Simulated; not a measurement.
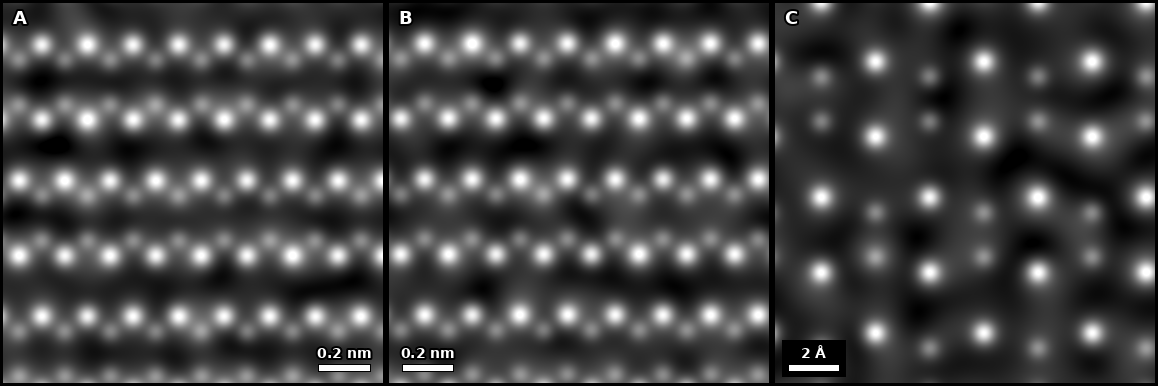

Three views of CmGe (Cmcm, No. 63) along different zone axes. Simulated as the projected potential of neutral atoms (B = 0.3 Å²) blurred by a 0.50 Å probe, the thin-sample limit of integrated differential phase contrast. The display is stretched by a gamma of 0.8; percentages refer to the linear signal. The speckle of an amorphous layer was added. Atomic positions: the geometry relaxed at fixed volume with the program, DFT PBE, scalar-relativistic, plane waves, PAW; the starting structure was generated, so it need not be a known form of this composition.

```
CELL_PARAMETERS angstrom
4.39154 0.00000 0.00000
0.00000 11.00518 0.00000
0.00000 0.00000 4.07233
ATOMIC_POSITIONS crystal
Cm 0.00000 0.13835 0.75000
Cm 0.50000 0.36165 0.25000
Ge 0.00000 0.41768 0.75000
Ge 0.50000 0.08232 0.25000
Cm 0.50000 0.63835 0.75000
Cm 0.00000 0.86165 0.25000
Ge 0.50000 0.91768 0.75000
Ge 0.00000 0.58232 0.25000
```

Question: Match the panels to the zone axes [001], [102] and [201].

Answer: A is [201]: projected cell 1.85 × 5.58 Å, 100°, plane group c2mm. B is [102]: projected cell 1.93 × 5.50 Å, 90°, plane group p2mg. C is [001]: projected cell 4.39 × 5.92 Å, 112°, plane group c2mm.

Run time: the PBE fixed-volume relaxation behind this (4 atoms in its input) needed 2.1 min on 2 threads (processor not recorded). The program was a development build.
